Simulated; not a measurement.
**Run report: LiGe$_{16}$, molecular dynamics (part 4 of 4)**

LiGe$_{16}$ (defect cell, 17 atoms in the cell); DFT PBEsol, scalar-relativistic, plane waves, PAW, PAW set soft_1, no spin polarisation; cutoff 420 eV, 2×2×2 k-mesh, Fermi–Dirac smearing of 0.15 eV. It belongs to a series of runs on one base structure; here: dynamics from the start.

Geometry of the input (Å; fractional positions):
```
0.0000  5.6600  5.6600
5.6600  0.0000  5.6600
5.6600  5.6600  0.0000
Ge -0.0037  0.0011  0.0014
Ge 0.1271  0.1229  0.1230
Ge 0.0022  -0.0068  0.5022
Ge 0.1272  0.1228  0.6271
Ge 0.0018  0.5020  -0.0057
Ge 0.1270  0.6269  0.1231
Ge 0.0020  0.5022  0.5020
Ge 0.1255  0.6243  0.6253
Ge 0.5013  0.0010  0.0012
Ge 0.6248  0.1252  0.1249
Ge 0.5014  0.0011  0.4963
Ge 0.6230  0.1229  0.6270
Ge 0.5012  0.4967  0.0011
Ge 0.6232  0.6268  0.1232
Ge 0.4945  0.5019  0.5018
Ge 0.6231  0.6269  0.6269
Li 0.8775  0.3715  0.3767
```

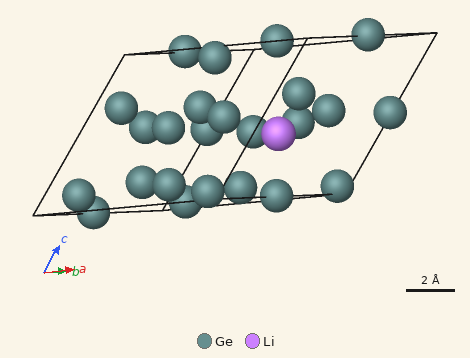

*The geometry at step 121 of the log (spheres-only view of the cell of the calculation, seen at an oblique angle).*

**Trajectory as extended XYZ, continued**
```
17
Lattice="0.0000 5.6600 5.6600 5.6600 0.0000 5.6600 5.6600 5.6600 0.0000" Properties=species:S:1:pos:R:3:forces:R:3 step=92 time_fs=138.0 energy=-68255.88385 temperature=571.8
Ge    0.0437    0.0294   -0.3460    0.1034  -0.2056   0.5910
Ge    1.2194    1.4126    1.3314    0.2552  -0.1388  -0.5071
Ge    2.5105    3.0056   -0.2437    0.3256  -0.2970   0.6903
Ge    4.3644    4.2400    1.1310   -0.7552   0.4421  -0.2700
Ge    2.7285   -0.1503    2.6725   -0.4121   0.3942   0.4656
Ge    4.3109    1.4167    3.9456   -0.1520   0.3599   0.3182
Ge    5.8307    3.1104    2.7326   -0.5768  -0.3000   0.4132
Ge    6.7853    4.7181    4.3298    0.2902  -0.3413  -0.3837
Ge   -0.1060    2.4806    3.0498   -0.6335  -0.0653   0.1042
Ge    1.3823    4.0647    4.1221    0.7115   0.4528  -0.2106
Ge    2.9824    5.5266    2.7759   -0.0434  -0.4405   0.3831
Ge    4.0172    6.8789    4.5930    0.7487  -0.2813  -0.1667
Ge    2.9651    2.8119    5.5246    0.0793  -0.0911  -0.5338
Ge    4.2058    3.9614    7.2497    0.7538   0.1533  -0.1032
Ge    5.8472    5.6597    6.3212   -0.6422   0.8403   0.1785
Ge    7.5495    7.4249    7.3929   -0.4841  -0.8347  -0.3723
Li    3.7827    7.3438    7.2246    0.4315   0.3531  -0.5967
17
Lattice="0.0000 5.6600 5.6600 5.6600 0.0000 5.6600 5.6600 5.6600 0.0000" Properties=species:S:1:pos:R:3:forces:R:3 step=98 time_fs=147.0 energy=-68255.80027 temperature=555.4
Ge    0.0548    0.0454   -0.3926    0.0871  -0.5392   1.0320
Ge    1.2054    1.3941    1.3330    0.4531  -0.0247  -0.6930
Ge    2.5327    3.0111   -0.2213   -0.0924  -0.2528   0.4071
Ge    4.3433    4.2131    1.1136   -0.6171   0.9616  -0.3245
Ge    2.7312   -0.1279    2.6502   -0.4726   0.3767   0.7497
Ge    4.3496    1.4278    3.9279   -0.6597   0.4084   0.1189
Ge    5.7828    3.1207    2.7331    0.1183  -0.4895   0.2655
Ge    6.7550    4.7380    4.3203    0.4689  -0.3533  -0.1720
Ge   -0.0889    2.4631    3.0538   -0.9495  -0.0351   0.1548
Ge    1.3785    4.0596    4.1109    0.8921   0.3724  -0.1324
Ge    2.9585    5.5545    2.7714    0.4274  -1.1576   0.5810
Ge    4.0188    6.8473    4.6252    0.7300  -0.1614  -0.4708
Ge    2.9706    2.7943    5.5315    0.1349   0.0228  -0.6737
Ge    4.2079    3.9785    7.2522    0.7475  -0.1953  -0.0382
Ge    5.8252    5.6721    6.3652   -0.3220   0.7340  -0.1132
Ge    7.6046    7.4030    7.4165   -1.2089   0.0437  -0.4117
Li    3.8553    7.3066    7.1362    0.2630   0.2892  -0.2794
17
Lattice="0.0000 5.6600 5.6600 5.6600 0.0000 5.6600 5.6600 5.6600 0.0000" Properties=species:S:1:pos:R:3:forces:R:3 step=104 time_fs=156.0 energy=-68255.57451 temperature=465.7
Ge    0.0671    0.0560   -0.4291    0.0602  -0.7592   1.2763
Ge    1.1960    1.3750    1.3272    0.5665   0.1339  -0.7311
Ge    2.5543    3.0138   -0.1940   -0.5507  -0.2680   0.0444
Ge    4.3152    4.1959    1.0924   -0.3489   1.3678  -0.2100
Ge    2.7290   -0.1009    2.6355   -0.3171   0.3824   0.8232
Ge    4.3820    1.4435    3.9113   -1.0993   0.3005  -0.0382
Ge    5.7350    3.1261    2.7365    0.6560  -0.4353   0.1131
Ge    6.7290    4.7545    4.3087    0.5574  -0.3347   0.0753
Ge   -0.0816    2.4448    3.0595   -1.0462   0.0202   0.1412
Ge    1.3842    4.0585    4.0981    0.9089   0.2065  -0.0710
Ge    2.9387    5.5704    2.7732    0.8560  -1.7973   0.7832
Ge    4.0284    6.8134    4.6528    0.6462  -0.0901  -0.8820
Ge    2.9776    2.7766    5.5312    0.1908   0.1422  -0.6485
Ge    4.2180    3.9939    7.2543    0.5815  -0.4593   0.0326
Ge    5.7994    5.6926    6.4088    0.0946   0.5301  -0.4436
Ge    7.6479    7.3810    7.4359   -1.7227   0.8648  -0.5895
Li    3.9581    7.3013    7.0169   -0.0330   0.1954   0.3245
17
Lattice="0.0000 5.6600 5.6600 5.6600 0.0000 5.6600 5.6600 5.6600 0.0000" Properties=species:S:1:pos:R:3:forces:R:3 step=110 time_fs=165.0 energy=-68255.32583 temperature=360.5
Ge    0.0801    0.0587   -0.4526   -0.0491  -0.8344   1.2912
Ge    1.1924    1.3570    1.3135    0.5509   0.3413  -0.6168
Ge    2.5703    3.0136   -0.1658   -0.9565  -0.3751  -0.3339
Ge    4.2829    4.1932    1.0687    0.0280   1.6194   0.0420
Ge    2.7234   -0.0694    2.6294   -0.0792   0.2490   0.7788
Ge    4.4032    1.4626    3.8941   -1.3557   0.0037   0.0187
Ge    5.6934    3.1272    2.7411    1.0294  -0.1507  -0.0888
Ge    6.7086    4.7677    4.2977    0.5809  -0.3137   0.2803
Ge   -0.0852    2.4264    3.0667   -0.9278   0.0905   0.0573
Ge    1.3997    4.0595    4.0842    0.7587  -0.0412  -0.0175
Ge    2.9277    5.5675    2.7833    1.0889  -2.0320   0.7959
Ge    4.0451    6.7778    4.6715    0.5043  -0.0268  -1.1928
Ge    2.9869    2.7601    5.5241    0.2302   0.2653  -0.5042
Ge    4.2345    4.0046    7.2568    0.3056  -0.5949   0.1071
Ge    5.7741    5.7192    6.4484    0.5498   0.2486  -0.7261
Ge    7.6735    7.3677    7.4493   -1.9259   1.2982  -0.6980
Li    4.0590    7.3198    6.9311   -0.3324   0.2528   0.8069
17
Lattice="0.0000 5.6600 5.6600 5.6600 0.0000 5.6600 5.6600 5.6600 0.0000" Properties=species:S:1:pos:R:3:forces:R:3 step=115 time_fs=172.5 energy=-68255.26374 temperature=341.4
Ge    0.0908    0.0541   -0.4619   -0.2006  -0.7947   1.1408
Ge    1.1940    1.3445    1.2968    0.4538   0.5245  -0.4253
Ge    2.5762    3.0104   -0.1445   -1.1785  -0.5023  -0.6246
Ge    4.2556    4.2042    1.0488    0.3489   1.7023   0.2754
Ge    2.7179   -0.0406    2.6306    0.1032   0.0325   0.6995
Ge    4.4102    1.4789    3.8798   -1.3928  -0.3386   0.2352
Ge    5.6664    3.1267    2.7444    1.2489   0.1978  -0.2608
Ge    6.6961    4.7762    4.2906    0.5679  -0.3044   0.3959
Ge   -0.0960    2.4116    3.0734   -0.7023   0.1575  -0.0533
Ge    1.4191    4.0601    4.0723    0.5142  -0.2952   0.0447
Ge    2.9272    5.5486    2.7984    1.0806  -1.7586   0.5581
Ge    4.0634    6.7474    4.6777    0.3711   0.1005  -1.1086
Ge    2.9966    2.7483    5.5138    0.2380   0.3623  -0.3326
Ge    4.2511    4.0090    7.2598    0.0598  -0.5996   0.1516
Ge    5.7570    5.7439    6.4762    0.8243   0.0408  -0.8664
Ge    7.6794    7.3668    7.4551   -1.8357   1.2127  -0.6186
Li    4.1176    7.3566    6.9237   -0.5007   0.2625   0.7889
17
Lattice="0.0000 5.6600 5.6600 5.6600 0.0000 5.6600 5.6600 5.6600 0.0000" Properties=species:S:1:pos:R:3:forces:R:3 step=121 time_fs=181.5 energy=-68255.37091 temperature=408.1
Ge    0.1018    0.0407   -0.4622   -0.3918  -0.6668   0.8237
Ge    1.2002    1.3345    1.2724    0.2847   0.6957  -0.1253
Ge    2.5718    3.0014   -0.1247   -1.2269  -0.5756  -0.8956
Ge    4.2258    4.2343    1.0273    0.6143   1.6038   0.4667
Ge    2.7123   -0.0053    2.6390    0.2419  -0.2832   0.5772
Ge    4.4050    1.4952    3.8649   -1.2122  -0.7208   0.5964
Ge    5.6459    3.1284    2.7457    1.4061   0.6177  -0.3861
Ge    6.6864    4.7836    4.2858    0.5319  -0.3012   0.4783
Ge   -0.1160    2.3950    3.0809   -0.3440   0.2421  -0.2034
Ge    1.4477    4.0577    4.0583    0.1033  -0.6237   0.1662
Ge    2.9372    5.5086    2.8219    0.9107  -0.9874   0.0538
Ge    4.0895    6.7115    4.6748    0.2275   0.3417  -0.6541
Ge    3.0108    2.7375    5.4980    0.2051   0.4589  -0.0846
Ge    4.2720    4.0084    7.2650   -0.1824  -0.4797   0.1558
Ge    5.7441    5.7745    6.5015    0.8930  -0.0660  -0.8993
Ge    7.6687    7.3772    7.4561   -1.5017   0.7141  -0.3707
Li    4.1375    7.4264    6.9915   -0.5592   0.0305   0.3009
17
Lattice="0.0000 5.6600 5.6600 5.6600 0.0000 5.6600 5.6600 5.6600 0.0000" Properties=species:S:1:pos:R:3:forces:R:3 step=127 time_fs=190.5 energy=-68255.50039 temperature=490.4
Ge    0.1087    0.0197   -0.4536   -0.5056  -0.4883   0.4357
Ge    1.2097    1.3318    1.2461    0.0917   0.7405   0.1983
Ge    2.5541    2.9862   -0.1142   -0.9986  -0.4307  -1.0508
Ge    4.2018    4.2823    1.0104    0.6643   1.1891   0.5070
Ge    2.7090    0.0277    2.6539    0.2561  -0.6027   0.4412
Ge    4.3867    1.5042    3.8561   -0.7761  -0.9147   0.9090
Ge    5.6400    3.1366    2.7430    1.3546   0.8448  -0.4089
Ge    6.6823    4.7879    4.2861    0.4884  -0.2942   0.5224
Ge   -0.1401    2.3808    3.0863    0.0394   0.3189  -0.3385
Ge    1.4780    4.0485    4.0458   -0.3745  -0.9135   0.3314
Ge    2.9572    5.4570    2.8466    0.7008  -0.0603  -0.4457
Ge    4.1186    6.6785    4.6647    0.0843   0.5412  -0.2002
Ge    3.0275    2.7314    5.4810    0.1196   0.5241   0.2175
Ge    4.2913    4.0027    7.2718   -0.3363  -0.2477   0.0946
Ge    5.7406    5.8051    6.5177    0.7454  -0.0856  -0.8205
Ge    7.6415    7.3956    7.4532   -1.0578   0.1211  -0.1240
Li    4.0952    7.5007    7.0944   -0.4956  -0.2419  -0.2686
17
Lattice="0.0000 5.6600 5.6600 5.6600 0.0000 5.6600 5.6600 5.6600 0.0000" Properties=species:S:1:pos:R:3:forces:R:3 step=133 time_fs=199.5 energy=-68255.56476 temperature=545.3
Ge    0.1105   -0.0069   -0.4400   -0.4700  -0.2667   0.0459
Ge    1.2204    1.3369    1.2213   -0.1355   0.6096   0.5020
Ge    2.5254    2.9661   -0.1148   -0.5712  -0.0458  -1.1440
Ge    4.1843    4.3441    0.9984    0.5264   0.4653   0.4374
Ge    2.7083    0.0549    2.6739    0.1474  -0.9075   0.3057
Ge    4.3598    1.5037    3.8567   -0.1284  -0.8507   0.9857
Ge    5.6485    3.1539    2.7358    0.9569   0.7349  -0.4115
Ge    6.6834    4.7892    4.2921    0.4419  -0.2699   0.5442
Ge   -0.1644    2.3696    3.0883    0.3852   0.3668  -0.4363
Ge    1.5050    4.0293    4.0366   -0.8052  -1.0605   0.4713
Ge    2.9854    5.4036    2.8672    0.4690   0.7377  -0.7135
Ge    4.1493    6.6505    4.6519   -0.0695   0.6288   0.0845
Ge    3.0459    2.7309    5.4661   -0.0079   0.5523   0.5775
Ge    4.3075    3.9942    7.2799   -0.4147   0.0487  -0.0117
Ge    5.7450    5.8355    6.5254    0.5265  -0.1608  -0.7017
Ge    7.6022    7.4159    7.4487   -0.5800  -0.3323   0.0144
Li    3.9969    7.5519    7.1719   -0.2708  -0.2500  -0.5501
17
Lattice="0.0000 5.6600 5.6600 5.6600 0.0000 5.6600 5.6600 5.6600 0.0000" Properties=species:S:1:pos:R:3:forces:R:3 step=138 time_fs=207.0 energy=-68255.54628 temperature=558.1
Ge    0.1082   -0.0319   -0.4278   -0.3117  -0.0490  -0.2420
Ge    1.2284    1.3463    1.2042   -0.3666   0.3718   0.7109
Ge    2.4960    2.9485   -0.1248   -0.1830   0.3727  -1.2308
Ge    4.1739    4.4008    0.9919    0.3401  -0.2337   0.3314
Ge    2.7090    0.0706    2.6935    0.0053  -1.1234   0.1929
Ge    4.3355    1.4962    3.8653    0.4503  -0.6386   0.7990
Ge    5.6638    3.1747    2.7263    0.4119   0.4747  -0.3967
Ge    6.6880    4.7879    4.3017    0.3945  -0.2359   0.5444
Ge   -0.1821    2.3631    3.0864    0.6113   0.3685  -0.4808
Ge    1.5215    4.0043    4.0326   -1.0299  -1.0042   0.4982
Ge    3.0133    5.3637    2.8790    0.1991   1.1872  -0.6810
Ge    4.1749    6.6318    4.6416   -0.1965   0.6404   0.2126
Ge    3.0615    2.7350    5.4580   -0.1202   0.5426   0.8883
Ge    4.3179    3.9873    7.2866   -0.4455   0.3077  -0.1036
Ge    5.7532    5.8600    6.5260    0.3369  -0.2953  -0.6162
Ge    7.5637    7.4306    7.4449   -0.1663  -0.5649   0.0473
Li    3.8894    7.5743    7.1930    0.0701  -0.1206  -0.4737
17
Lattice="0.0000 5.6600 5.6600 5.6600 0.0000 5.6600 5.6600 5.6600 0.0000" Properties=species:S:1:pos:R:3:forces:R:3 step=144 time_fs=216.0 energy=-68255.41343 temperature=520.2
Ge    0.1024   -0.0629   -0.4154   -0.0057   0.2332  -0.5111
Ge    1.2344    1.3614    1.1904   -0.6589   0.0013   0.8709
Ge    2.4583    2.9309   -0.1494    0.2085   0.8092  -1.3219
Ge    4.1644    4.4677    0.9871    0.1070  -0.9936   0.1590
Ge    2.7099    0.0788    2.7194   -0.1429  -1.2468   0.0328
Ge    4.3104    1.4809    3.8835    1.0027  -0.3107   0.4155
Ge    5.6862    3.2048    2.7107   -0.2446   0.1891  -0.2969
Ge    6.6976    4.7841    4.3188    0.3105  -0.1835   0.5055
Ge   -0.1976    2.3588    3.0792    0.7779   0.3161  -0.4885
Ge    1.5316    3.9639    4.0325   -1.0730  -0.7148   0.3956
Ge    3.0492    5.3266    2.8870   -0.2494   1.4311  -0.3637
Ge    4.2043    6.6153    4.6311   -0.3307   0.6282   0.2708
Ge    3.0794    2.7453    5.4571   -0.2189   0.4764   1.1847
Ge    4.3263    3.9820    7.2939   -0.4606   0.5931  -0.1803
Ge    5.7666    5.8870    6.5207    0.1159  -0.5204  -0.5538
Ge    7.5152    7.4431    7.4407    0.3364  -0.6925   0.0390
Li    3.7678    7.5896    7.1726    0.5256  -0.0153  -0.1577
17
Lattice="0.0000 5.6600 5.6600 5.6600 0.0000 5.6600 5.6600 5.6600 0.0000" Properties=species:S:1:pos:R:3:forces:R:3 step=150 time_fs=225.0 energy=-68255.24561 temperature=463.8
Ge    0.0964   -0.0922   -0.4082    0.3384   0.4868  -0.6732
Ge    1.2336    1.3768    1.1856   -0.8110  -0.3238   0.8914
Ge    2.4218    2.9213   -0.1888    0.5126   0.9457  -1.2259
Ge    4.1558    4.5257    0.9838   -0.0952  -1.5398  -0.0509
Ge    2.7092    0.0737    2.7463   -0.2083  -1.1498  -0.1656
Ge    4.2954    1.4618    3.9068    1.2845  -0.0096   0.0999
Ge    5.7068    3.2378    2.6916   -0.7074   0.0379  -0.1170
Ge    6.7107    4.7783    4.3419    0.1742  -0.1087   0.3982
Ge   -0.2051    2.3578    3.0667    0.8040   0.2128  -0.4528
Ge    1.5304    3.9148    4.0367   -0.8928  -0.2734   0.2162
Ge    3.0832    5.3040    2.8914   -0.7583   1.4179   0.0994
Ge    4.2308    6.6052    4.6232   -0.4347   0.6278   0.2401
Ge    3.0954    2.7611    5.4689   -0.2566   0.3272   1.2928
Ge    4.3298    3.9829    7.2995   -0.4507   0.8159  -0.1878
Ge    5.7815    5.9089    6.5091   -0.0814  -0.7739  -0.5272
Ge    7.4690    7.4485    7.4369    0.8035  -0.6907   0.0451
Li    3.7011    7.6025    7.1331    0.7793  -0.0021   0.1173
```

**Key numbers**

| quantity | value |
| --- | --- |
| outcome | finished |
| mean temperature over the second half | 478 K |
| trajectory | 150 steps, 225 fs |
| ensemble | nvt_nose_hoover |
| temperature in the input | 900.0 K |
| time step | 1.5 fs |
| electrons treated | 227 |
| potential energy (free energy of the electrons) (last step) | −68255.2456 eV |
| Fermi energy (last step) | 8.542 eV |
| largest force (length of the vector) (last step) | 1.631 eV/Å |
| wall time | 20 min (CPU time 39 min) |
| peak memory | 1.2 GiB |

**Notes**

Warnings of the run: the PAW datasets were made with another functional. The input asks for low accuracy. So short a trajectory is not equilibrated. The mean temperature stays far from the 900 K of the thermostat over the second half: the run isn't equilibrated.

Hardware used: 2 threads of Arm Neoverse V2. The host was shared with other jobs. The program was a development build.
